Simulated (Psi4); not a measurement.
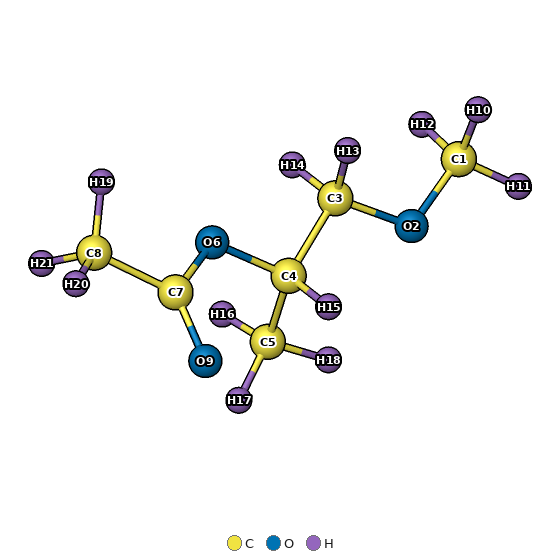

Geometry used (C₆H₁₂O₃, SMILES COC[C@H](C)OC(C)=O).

Unscaled harmonic wavenumbers and double-harmonic intensities, SVWN-RPA/def2-SVP with Psi4, at a geometry relaxed at this level, isolated molecule. Lorentzian lines of 30 cm⁻¹ full width. Close modes add up in the curve.

Predict the infrared spectrum.

Answer. The most intense lines lie at 1842.3 cm⁻¹ (207.4 km/mol), 1265.4 cm⁻¹ (189.8 km/mol) and 1331.6 cm⁻¹ (185.2 km/mol). It has no imaginary mode, so it is a minimum.

```csv
cm⁻¹,km/mol
228.6,7.6
241.5,3.4
271.6,3.5
411.7,5.4
507.7,7.4
659.3,8.4
857.6,8.9
893.9,3.8
913.9,8.1
965.3,6.8
999.9,10.1
1050.2,24.9
1108.0,49.2
1123.0,17.2
1133.9,7.3
1151.9,14.7
1177.9,27.2
1200.2,5.6
1251.9,147.1
1260.3,66.5
1265.4,189.8
1290.9,30.2
1331.6,185.2
1352.6,45.1
1360.5,10.1
1367.2,26.9
1378.4,91.4
1380.9,11.8
1395.1,13.4
1403.4,47.9
1442.2,5.2
1842.3,207.4
2860.0,39.5
2886.0,74.6
2907.7,64.7
2944.1,36.2
2979.8,4.3
2992.8,12.4
3074.7,12.0
3085.6,3.9
```

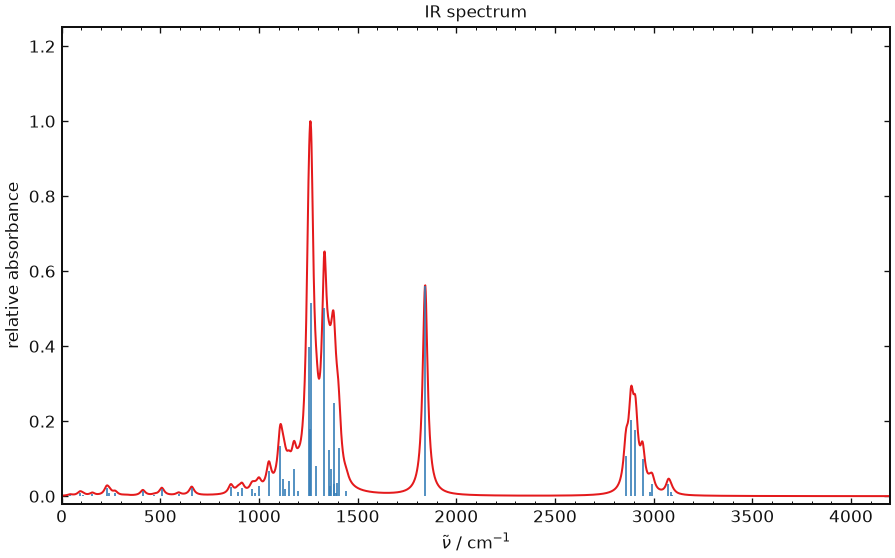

Note: double-zeta basis; one conformer of a flexible molecule.

The Psi4 run behind this (21 atoms in its input) took 47 min of wall time on one thread of Intel Xeon Platinum 8259CL (Skylake/Cascade Lake). The host was shared with other jobs.
